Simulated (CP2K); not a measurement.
**A workflow on C3H6AsB (SMILES C#CB[AsH]C)**

Wanted: energy and gradient (PM3), then energy and gradient, then energy and forces, then energy and forces, then energy and forces, then energy and gradient of C3H6AsB. 

The calculation is run with CP2K 2026.2.

2 further runs of the same task are left out: 1 that didn't finish, 1 set aside as unsound or not needed.

### Step 1. Starting point

C3H6AsB has 11 atoms, charge 0, and is taken as a singlet. SMILES: `C#CB[AsH]C`. One bond was lengthened or shortened from a relaxed shape.

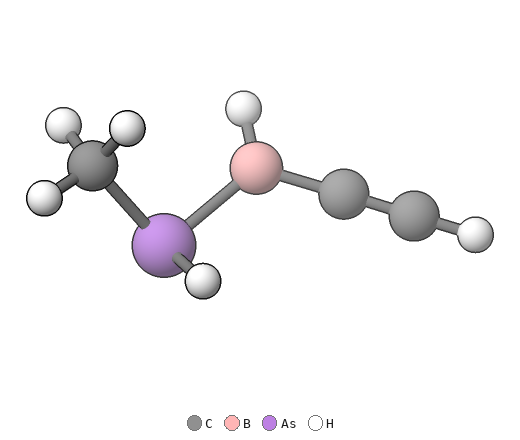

Viewed from a chosen angle; carbon grey, boron pink, arsenic purple, hydrogen white.

### Step 2. Energy and forces at PM3 (run 1)

The input, molecule.xyz:

```xyz
11

C      0.137668     1.493612     2.814167
C      0.497598     0.941302     1.801297
B      0.898428     0.260942     0.533367
As    -0.128932    -1.312498    -0.164393
C     -0.141932    -0.777398    -2.080663
H     -0.166752     1.977262     3.697667
H      1.773400     0.584540     0.033660
H     -1.488982    -0.748848     0.158097
H     -0.379542     0.277282    -2.207803
H      0.842488    -0.966458    -2.508543
H     -0.871062    -1.370118    -2.632183
```

The input, job.inp:

```
&GLOBAL
    PROJECT_NAME job
    RUN_TYPE ENERGY_FORCE
    PRINT_LEVEL MEDIUM
&END GLOBAL

&FORCE_EVAL
    METHOD Quickstep
    &DFT
        CHARGE 0
        MULTIPLICITY 1
        &QS
            METHOD PM3
            EPS_DEFAULT 1.0E-10
            &SE
                &COULOMB
                    CUTOFF [angstrom] 50
                    RC_RANGE [angstrom] 0
                &END COULOMB
                &EXCHANGE
                    CUTOFF [angstrom] 50
                    RC_RANGE [angstrom] 0
                &END EXCHANGE
            &END SE
        &END QS
        &POISSON
            PERIODIC NONE
            POISSON_SOLVER ANALYTIC
        &END POISSON
        &SCF
            SCF_GUESS ATOMIC
            EPS_SCF 1.0E-06
            MAX_SCF 100
            ADDED_MOS 2
            &DIAGONALIZATION
                ALGORITHM STANDARD
            &END DIAGONALIZATION
            &MIXING
                METHOD DIRECT_P_MIXING
                ALPHA 0.4
            &END MIXING
        &END SCF
        &PRINT
            &MOMENTS
                PERIODIC F
                REFERENCE COM
                MAX_MOMENT 1
            &END MOMENTS
            &MO ON
                ENERGIES T
                OCCUPATION_NUMBERS T
                NDIGITS 6
                &EACH
                    QS_SCF 0
                &END EACH
                ADD_LAST NUMERIC
            &END MO
            &HIRSHFELD OFF
            &END HIRSHFELD
        &END PRINT
    &END DFT
    &SUBSYS
        &CELL
            ABC [angstrom] 13.3 13.3 16.3
            PERIODIC NONE
        &END CELL
        &TOPOLOGY
            COORD_FILE_NAME molecule.xyz
            COORD_FILE_FORMAT XYZ
            &CENTER_COORDINATES
            &END CENTER_COORDINATES
        &END TOPOLOGY
    &END SUBSYS
    &PRINT
        &FORCES ON
        &END FORCES
    &END PRINT
&END FORCE_EVAL
```

Launch:

```
$ OMP_NUM_THREADS=1 cp2k.psmp -i job.inp -o job.out
```

What it wrote:

```text
CP2K| version string:                                       CP2K version 2026.2
[...]
 GLOBAL| Method name                                                        CP2K
[...]
 GLOBAL| Run type                                                   ENERGY_FORCE
[...]
                             - Atoms:                                         11
[...]
                             - Spherical basis functions:                     26
[...]
 Number of electrons:                                                         26
[...]
     1 P_Mix/Diag. 0.40E+00    0.0     0.84333435       -16.2935731865 -1.63E+01
[...]
    21 DIIS/Diag.  0.91E-07    0.0     0.00000056       -23.1097766683 -5.97E-13
  *** SCF run converged in    21 steps ***
  Core-core repulsion energy [eV]:                           1458.18779350156046
  Core Hamiltonian energy [eV]:                              -931.01601098103231
  Two-electron integral energy [eV]:                        -2312.04157256107055
  Electronic energy [eV]:                                   -2087.03679726156724
  Total energy [eV]:                                         -628.84900376000712
  Atomic reference energy [eV]:                               631.67946880661157
  Heat of formation [kcal/mol]:                                65.27207976523690
[...]
 SE_DIPOLE| Moment [Debye]          0.17310566      -0.89811089       0.06957002
 SE_DIPOLE| Derivative [a.u.]       0.00000000       0.00000000       0.00000000
 ENERGY| Total FORCE_EVAL ( QS ) energy [hartree]            -23.109776668285640
 FORCES| Atomic forces [hartree/bohr]
 FORCES|   Atom     x               y               z               |f|
 FORCES|      1  1.34516942E-02 -1.57057442E-02 -3.05167087E-02   3.68630979E-02
 FORCES|      2 -1.43776561E-02  7.03448609E-03  2.09337792E-02   2.63519278E-02
 FORCES|      3 -8.49162483E-02 -3.06718245E-02  5.18093825E-02   1.04094871E-01
 FORCES|      4  1.09160030E-02  9.96545962E-03 -3.13384981E-03   1.51092859E-02
 FORCES|      5  7.48477903E-04 -1.71011001E-04  1.09674369E-03   1.33877207E-03
 FORCES|      6 -2.76640333E-03  4.11888720E-03  7.57762462E-03   9.05751699E-03
 FORCES|      7  8.19763299E-02  2.54945249E-02 -5.22478512E-02   1.00498395E-01
 FORCES|      8 -4.67546064E-03  1.06165584E-03  1.87133612E-03   5.14674112E-03
 FORCES|      9 -3.20544565E-04 -9.08881355E-05 -5.68441637E-04   6.58889495E-04
 FORCES|     10  7.48522941E-04 -4.07799448E-04  1.31182859E-03   1.56444278E-03
 FORCES|     11 -7.84715054E-04 -6.27746333E-04  1.86615665E-03   2.11952444E-03
 FORCES| Sum     8.32667268E-17 -4.23272528E-16 -8.60422844E-16
 FORCES| Total atomic force                                       9.62507377E-16
[...]
```

Run time: 0.28 s. Hardware: 1 thread of Arm Neoverse V1, shared host.

### Step 3. Energy and forces at PM3 (run 2)

The input, molecule.xyz:

```xyz
11

C      0.089053     1.475633     2.841931
C      0.448983     0.923323     1.829061
B      0.849813     0.242963     0.561131
As    -0.177547    -1.330477    -0.136629
C     -0.190547    -0.795377    -2.052899
H     -0.215367     1.959283     3.725431
H      1.773400     0.584540     0.033660
H     -1.537597    -0.766827     0.185861
H     -0.428157     0.259303    -2.180039
H      0.793873    -0.984437    -2.480779
H     -0.919677    -1.388097    -2.604419
```

The input, qs.inp:

```
&GLOBAL
  PROJECT qs
  RUN_TYPE ENERGY_FORCE
  PRINT_LEVEL MEDIUM
&END GLOBAL

&FORCE_EVAL
  METHOD Quickstep
  &DFT
    ! Quickstep
    &QS
      METHOD PM3
      EPS_DEFAULT 1.0E-10
      &SE
        &COULOMB
          CUTOFF [angstrom] 50
          RC_RANGE [angstrom] 0
        &END COULOMB
        &EXCHANGE
          CUTOFF [angstrom] 50
          RC_RANGE [angstrom] 0
        &END EXCHANGE
      &END SE
    &END QS
    ! cluster boundary conditions
    &POISSON
      PERIODIC NONE
      POISSON_SOLVER ANALYTIC
    &END POISSON
    &SCF
      SCF_GUESS ATOMIC
      EPS_SCF 1.0E-06
      MAX_SCF 100
      ADDED_MOS 2
      &DIAGONALIZATION
        ALGORITHM STANDARD
      &END DIAGONALIZATION
      &MIXING
        METHOD DIRECT_P_MIXING
        ALPHA 0.4
      &END MIXING
    &END SCF
    ! extra output
    &PRINT
      &MOMENTS
        PERIODIC F
        REFERENCE COM
        MAX_MOMENT 1
      &END MOMENTS
      &MO ON
        ENERGIES T
        OCCUPATION_NUMBERS T
        NDIGITS 6
        &EACH
          QS_SCF 0
        &END EACH
        ADD_LAST NUMERIC
      &END MO
      &HIRSHFELD OFF
      &END HIRSHFELD
    &END PRINT
  &END DFT
  &SUBSYS
    &CELL
      ABC 13.3 13.3 16.3
      PERIODIC NONE
    &END CELL
    &TOPOLOGY
      COORD_FILE_NAME molecule.xyz
      COORD_FILE_FORMAT XYZ
      &CENTER_COORDINATES
      &END CENTER_COORDINATES
    &END TOPOLOGY
  &END SUBSYS
  &PRINT
    &FORCES ON
    &END FORCES
  &END PRINT
&END FORCE_EVAL
```

Launch:

```
$ OMP_NUM_THREADS=1 cp2k.psmp -i qs.inp > qs.out 2>&1
```

What it wrote:

```text
CP2K| version string:                                       CP2K version 2026.2
[...]
 GLOBAL| Method name                                                        CP2K
[...]
 GLOBAL| Run type                                                   ENERGY_FORCE
[...]
                             - Atoms:                                         11
[...]
                             - Spherical basis functions:                     26
[...]
 Number of electrons:                                                         26
[...]
     1 P_Mix/Diag. 0.40E+00    0.0     0.84330563       -16.3157113915 -1.63E+01
[...]
    20 DIIS/Diag.  0.11E-06    0.0     0.00000068       -23.1175810065 -9.38E-13
  *** SCF run converged in    20 steps ***
  Core-core repulsion energy [eV]:                           1455.91399624401038
  Core Hamiltonian energy [eV]:                              -930.83901286281707
  Two-electron integral energy [eV]:                        -2308.27270796721541
  Electronic energy [eV]:                                   -2084.97536684642500
  Total energy [eV]:                                         -629.06137060241440
  Atomic reference energy [eV]:                               631.67946880661157
  Heat of formation [kcal/mol]:                                60.37478364998231
[...]
 SE_DIPOLE| Moment [Debye]          0.18464683      -0.90097041       0.05431479
 SE_DIPOLE| Derivative [a.u.]       0.00000000       0.00000000       0.00000000
 ENERGY| Total FORCE_EVAL ( QS ) energy [hartree]            -23.117581006482204
 FORCES| Atomic forces [hartree/bohr]
 FORCES|   Atom     x               y               z               |f|
 FORCES|      1  1.34322356E-02 -1.56798535E-02 -3.04654422E-02   3.68025261E-02
 FORCES|      2 -1.39565410E-02  6.97278503E-03  2.04243584E-02   2.57013460E-02
 FORCES|      3 -3.87958484E-02 -1.38179555E-02  2.51852611E-02   4.82737105E-02
 FORCES|      4  1.10479915E-02  9.97027848E-03 -3.18105696E-03   1.52178741E-02
 FORCES|      5  7.47885426E-04 -1.54684280E-04  1.09793599E-03   1.33743160E-03
 FORCES|      6 -2.76952817E-03  4.12324386E-03  7.58534271E-03   9.06690963E-03
 FORCES|      7  3.53420753E-02  8.63443919E-03 -2.51330615E-02   4.42186228E-02
 FORCES|      8 -4.69706080E-03  1.07457354E-03  1.87261679E-03   5.16950501E-03
 FORCES|      9 -3.20561245E-04 -8.83120174E-05 -5.68117445E-04   6.58267389E-04
 FORCES|     10  7.54456731E-04 -4.07922277E-04  1.31560761E-03   1.57048684E-03
 FORCES|     11 -7.85104930E-04 -6.26592460E-04  1.86655543E-03   2.11967852E-03
 FORCES| Sum     0.00000000E+00  1.94289029E-16  2.77555756E-17
 FORCES| Total atomic force                                       1.96261557E-16
[...]
```

It took 0.26 s on 1 thread of Arm Neoverse V1, shared host.

### Step 4. Energy and forces at PM3 (run 3)

The input, molecule.xyz:

```xyz
11

C      0.040439     1.457653     2.869695
C      0.400369     0.905343     1.856825
B      0.801199     0.224983     0.588895
As    -0.226161    -1.348457    -0.108865
C     -0.239161    -0.813357    -2.025135
H     -0.263981     1.941303     3.753195
H      1.773400     0.584540     0.033660
H     -1.586211    -0.784807     0.213625
H     -0.476771     0.241323    -2.152275
H      0.745259    -1.002417    -2.453015
H     -0.968291    -1.406077    -2.576655
```

The input, gas.inp:

```
&GLOBAL
    PROJECT gas
    RUN_TYPE ENERGY_FORCE
    PRINT_LEVEL MEDIUM
&END GLOBAL

&FORCE_EVAL
    METHOD QS
    &DFT
        &QS
            METHOD PM3
            EPS_DEFAULT 1.0E-10
            &SE
                &COULOMB
                    CUTOFF [angstrom] 50
                    RC_RANGE [angstrom] 0
                &END COULOMB
                &EXCHANGE
                    CUTOFF [angstrom] 50
                    RC_RANGE [angstrom] 0
                &END EXCHANGE
            &END SE
        &END QS
        &POISSON
            PERIODIC NONE
            POISSON_SOLVER ANALYTIC
        &END POISSON
        &SCF
            SCF_GUESS ATOMIC
            EPS_SCF 1.0E-06
            MAX_SCF 100
            ADDED_MOS 2
            &DIAGONALIZATION
                ALGORITHM STANDARD
            &END DIAGONALIZATION
            &MIXING
                METHOD DIRECT_P_MIXING
                ALPHA 0.4
            &END MIXING
        &END SCF
        &PRINT
            &MOMENTS
                PERIODIC F
                REFERENCE COM
                MAX_MOMENT 1
            &END MOMENTS
            &MO ON
                ENERGIES T
                OCCUPATION_NUMBERS T
                NDIGITS 6
                &EACH
                    QS_SCF 0
                &END EACH
                ADD_LAST NUMERIC
            &END MO
            &HIRSHFELD OFF
            &END HIRSHFELD
        &END PRINT
    &END DFT
    # atoms, cell and kinds
    &SUBSYS
        # vacuum box
        &CELL
            ABC 13.4 13.3 16.3
            PERIODIC NONE
        &END CELL
        &TOPOLOGY
            COORD_FILE_NAME molecule.xyz
            COORD_FILE_FORMAT XYZ
            &CENTER_COORDINATES
            &END CENTER_COORDINATES
        &END TOPOLOGY
    &END SUBSYS
    &PRINT
        &FORCES ON
        &END FORCES
    &END PRINT
&END FORCE_EVAL
```

Launch:

```
$ OMP_NUM_THREADS=1 cp2k.psmp -i gas.inp -o gas.out
```

What it wrote:

```text
CP2K| version string:                                       CP2K version 2026.2
[...]
 GLOBAL| Method name                                                        CP2K
[...]
 GLOBAL| Run type                                                   ENERGY_FORCE
[...]
                             - Atoms:                                         11
[...]
                             - Spherical basis functions:                     26
[...]
 Number of electrons:                                                         26
[...]
     1 P_Mix/Diag. 0.40E+00    0.0     0.84327611       -16.3330956414 -1.63E+01
[...]
    20 DIIS/Diag.  0.69E-07    0.0     0.00000043       -23.1201706937 -6.18E-13
  *** SCF run converged in    20 steps ***
  Core-core repulsion energy [eV]:                           1453.78558720387105
  Core Hamiltonian energy [eV]:                              -930.63776339894525
  Two-electron integral energy [eV]:                        -2304.55932676316615
  Electronic energy [eV]:                                   -2082.91742678052833
  Total energy [eV]:                                         -629.13183957665717
  Atomic reference energy [eV]:                               631.67946880661157
  Heat of formation [kcal/mol]:                                58.74973037003974
[...]
 SE_DIPOLE| Moment [Debye]          0.19776079      -0.90347114       0.03788113
 SE_DIPOLE| Derivative [a.u.]       0.00000000       0.00000000       0.00000000
 ENERGY| Total FORCE_EVAL ( QS ) energy [hartree]            -23.120170693747255
 FORCES| Atomic forces [hartree/bohr]
 FORCES|   Atom     x               y               z               |f|
 FORCES|      1  1.34119454E-02 -1.56526394E-02 -3.04118816E-02   3.67391881E-02
 FORCES|      2 -1.34572653E-02  6.90174170E-03  1.98222764E-02   2.49330037E-02
 FORCES|      3 -7.80733028E-03 -2.53639749E-03  7.23530603E-03   1.09424573E-02
 FORCES|      4  1.11177939E-02  9.91708469E-03 -3.23231833E-03   1.52447300E-02
 FORCES|      5  7.49241567E-04 -1.36903461E-04  1.10119320E-03   1.33892940E-03
 FORCES|      6 -2.77230978E-03  4.12805636E-03  7.59332472E-03   9.07662554E-03
 FORCES|      7  3.82242771E-03 -2.58777249E-03 -6.59964529E-03   8.05374683E-03
 FORCES|      8 -4.71936972E-03  1.08559025E-03  1.87282251E-03   5.19214993E-03
 FORCES|      9 -3.20326092E-04 -8.54085248E-05 -5.67692848E-04   6.57402914E-04
 FORCES|     10  7.60780239E-04 -4.07750571E-04  1.31939003E-03   1.57665378E-03
 FORCES|     11 -7.85587629E-04 -6.25601049E-04  1.86722516E-03   2.12015433E-03
 FORCES| Sum    -6.93889390E-17 -2.08166817E-17 -4.44089210E-16
 FORCES| Total atomic force                                       4.49959315E-16
[...]
```

It took 0.28 s on 1 thread of Arm Neoverse V1, shared host.

### Step 5. Energy and forces at PM3 (run 4)

The input, molecule.xyz:

```xyz
11

C     -0.008175     1.439674     2.897459
C      0.351755     0.887364     1.884589
B      0.752585     0.207004     0.616659
As    -0.274775    -1.366436    -0.081101
C     -0.287775    -0.831336    -1.997371
H     -0.312595     1.923324     3.780959
H      1.773400     0.584540     0.033660
H     -1.634825    -0.802786     0.241389
H     -0.525385     0.223344    -2.124511
H      0.696645    -1.020396    -2.425251
H     -1.016905    -1.424056    -2.548891
```

The input, qs.inp:

```
&FORCE_EVAL
 METHOD QUICKSTEP
 &DFT
  CHARGE 0
  MULTIPLICITY 1
  &QS
   METHOD PM3
   EPS_DEFAULT 1.0E-10
   &SE
    &COULOMB
     CUTOFF [angstrom] 50
     RC_RANGE [angstrom] 0
    &END
    &EXCHANGE
     CUTOFF [angstrom] 50
     RC_RANGE [angstrom] 0
    &END
   &END
  &END
  &POISSON
   PERIODIC NONE
   POISSON_SOLVER ANALYTIC
  &END
  &SCF
   SCF_GUESS ATOMIC
   EPS_SCF 1.0E-06
   MAX_SCF 100
   ADDED_MOS 2
   &DIAGONALIZATION
    ALGORITHM STANDARD
   &END
   &MIXING
    METHOD DIRECT_P_MIXING
    ALPHA 0.4
   &END
  &END
  # extra output
  &PRINT
   &MOMENTS
    PERIODIC F
    REFERENCE COM
    MAX_MOMENT 1
   &END
   &MO ON
    ENERGIES T
    OCCUPATION_NUMBERS T
    NDIGITS 6
    &EACH
     QS_SCF 0
    &END
    ADD_LAST NUMERIC
   &END
   &HIRSHFELD OFF
   &END
  &END
 &END
 # atoms, cell and kinds
 &SUBSYS
  # box in angstrom
  &CELL
   ABC [angstrom] 13.4 13.3 16.3
   PERIODIC NONE
  &END
  &TOPOLOGY
   COORD_FILE_NAME molecule.xyz
   COORD_FILE_FORMAT XYZ
   &CENTER_COORDINATES
   &END
  &END
 &END
 &PRINT
  &FORCES ON
  &END
 &END
&END
&GLOBAL
 PROJECT_NAME qs
 RUN_TYPE ENERGY_FORCE
 PRINT_LEVEL MEDIUM
&END
```

Launch:

```
$ OMP_NUM_THREADS=1 cp2k.psmp -i qs.inp -o qs.out
```

What it wrote:

```text
CP2K| version string:                                       CP2K version 2026.2
[...]
 GLOBAL| Method name                                                        CP2K
[...]
 GLOBAL| Run type                                                   ENERGY_FORCE
[...]
                             - Atoms:                                         11
[...]
                             - Spherical basis functions:                     26
[...]
 Number of electrons:                                                         26
[...]
     1 P_Mix/Diag. 0.40E+00    0.0     0.84324615       -16.3473073771 -1.63E+01
[...]
    20 DIIS/Diag.  0.61E-07    0.0     0.00000034       -23.1192850416 -5.54E-13
  *** SCF run converged in    20 steps ***
  Core-core repulsion energy [eV]:                           1451.76184411233066
  Core Hamiltonian energy [eV]:                              -930.41670734253285
  Two-electron integral energy [eV]:                        -2300.90575304982258
  Electronic energy [eV]:                                   -2080.86958386744391
  Total energy [eV]:                                         -629.10773975511347
  Atomic reference energy [eV]:                               631.67946880661157
  Heat of formation [kcal/mol]:                                59.30548550151987
[...]
 SE_DIPOLE| Moment [Debye]          0.21284628      -0.90555168       0.01999187
 SE_DIPOLE| Derivative [a.u.]       0.00000000       0.00000000       0.00000000
 ENERGY| Total FORCE_EVAL ( QS ) energy [hartree]            -23.119285041563231
 FORCES| Atomic forces [hartree/bohr]
 FORCES|   Atom     x               y               z               |f|
 FORCES|      1  1.33905745E-02 -1.56242731E-02 -3.03559033E-02   3.66729636E-02
 FORCES|      2 -1.29181398E-02  6.83437093E-03  1.91832819E-02   2.41160790E-02
 FORCES|      3  1.23443041E-02  4.75868169E-03 -4.49681319E-03   1.39731251E-02
 FORCES|      4  1.11375077E-02  9.81862251E-03 -3.28566124E-03   1.52067418E-02
 FORCES|      5  7.52275503E-04 -1.18022327E-04  1.10610754E-03   1.34287810E-03
 FORCES|      6 -2.77488711E-03  4.13333992E-03  7.60172056E-03   9.08683954E-03
 FORCES|      7 -1.68510409E-02 -9.78365100E-03  5.75088775E-03   2.03162525E-02
 FORCES|      8 -4.74209524E-03  1.09524727E-03  1.87219867E-03   5.21461041E-03
 FORCES|      9 -3.19865051E-04 -8.22056516E-05 -5.67144700E-04   6.56296069E-04
 FORCES|     10  7.67526027E-04 -4.07333304E-04  1.32318862E-03   1.58298602E-03
 FORCES|     11 -7.86159811E-04 -6.24776940E-04  1.86813743E-03   2.12092691E-03
 FORCES| Sum     2.91433544E-16  2.91433544E-16  2.22044605E-16
 FORCES| Total atomic force                                       4.68156841E-16
[...]
```

Wall time 0.27 s (1 thread of Arm Neoverse V1, shared host).

(Part 1 of 2 ends here.)
